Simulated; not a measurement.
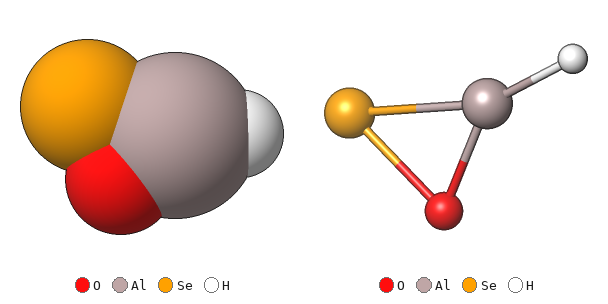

The same structure drawn twice, from different directions.

The computed structure is the end point of a PBE0-D4/def2-TZVP optimisation. No frequency run is at hand to confirm it as a minimum.

Question: Give the formula.

Answer: AlHOSe, 4 atoms: 1 aluminium, 1 hydrogen, 1 oxygen and 1 selenium.

Question: How many sets of symmetry-equivalent atoms are there?

Answer: 4: 1 O, 1 Al, 1 Se, 1 H.

Question: What is the point group of this geometry?

Answer: Cs.

The parts below concern this one geometry. Atoms keep their numbers from picture to picture.

## Shape

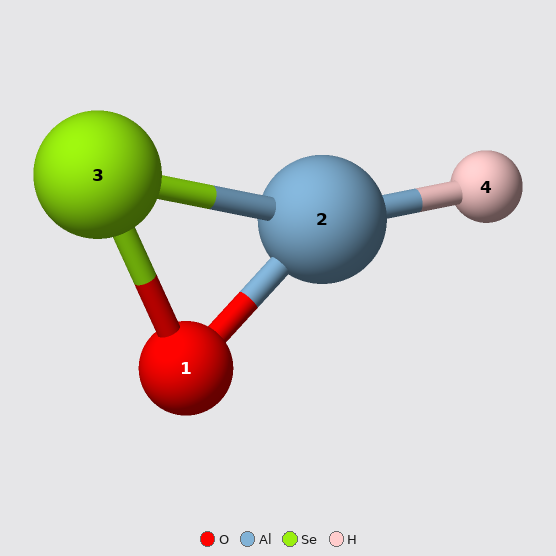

The atoms are numbered. No frequency run is at hand to confirm it as a minimum.

Give the bond lengths.

```json
{"bond": "O1–Al2", "length (Å)": "1.706"}
{"bond": "O1–Se3", "length (Å)": "1.952"}
{"bond": "Al2–Se3", "length (Å)": "2.234"}
{"bond": "Al2–H4", "length (Å)": "1.562"}
```

## Electronic properties

No frequency run is at hand to confirm it as a minimum. Properties computed with RKS PBE0-D4/def2-TZVPP.

Computed properties:

- HOMO energy (Kohn–Sham orbital): −6.22 eV
- LUMO energy (Kohn–Sham orbital): −2.05 eV
- HOMO–LUMO gap: 4.17 eV

## Charges

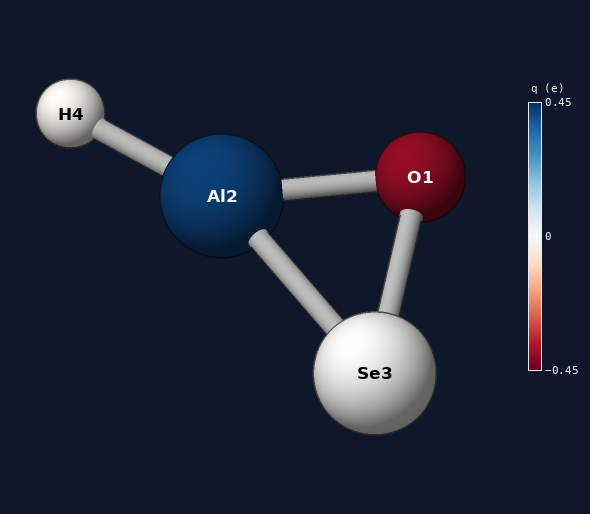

Atoms are coloured by their Mulliken charges. No frequency run is at hand to confirm it as a minimum. Properties computed with RKS PBE0-D4/def2-TZVP.

Question: Which atom carries the highest charge (most positive or least negative)?

Answer: Al2 (0.42 e).

Question: And the lowest?

Answer: O1 (−0.40 e).

List the Mulliken charges.

| atom | value (e) |
| --- | --- |
| O1 | −0.40 |
| Al2 | 0.42 |
| Se3 | −0.01 |
| H4 | −0.02 |

## Dipole moment

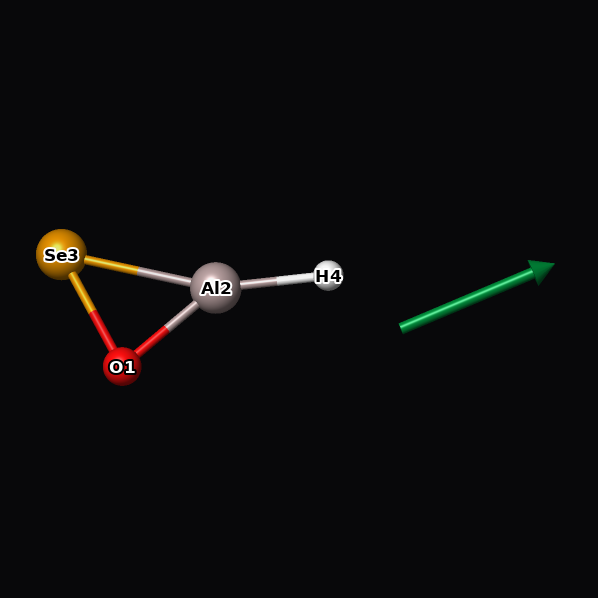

The arrow beside the molecule shows the direction of the dipole moment, from the negative to the positive end (its length means nothing). No frequency run is at hand to confirm it as a minimum. Method: RKS PBE0-D4/def2-TZVP.

Question: Estimate the dipole moment.

Answer: 3.31 D; it points from the side of O1, Se3 to the side of H4 (the outermost atoms at the two ends).

Mulliken values depend strongly on the basis set and can even reverse the polarity of a bond.

Wall-clock times with 4 atoms in the input: PBE0-D4/def2-TZVPP, 1.5 s; PBE0-D4/def2-TZVP, 12 s. They ran on 2 threads of Arm Neoverse V2. Launch command: `dft run in.yaml --threads 2 --pin off --events-out ev --progress --plain --max-ram 4352MiB`. The times give a sense of scale, and aren't a controlled comparison. The hosts were shared, and the program was a development build.
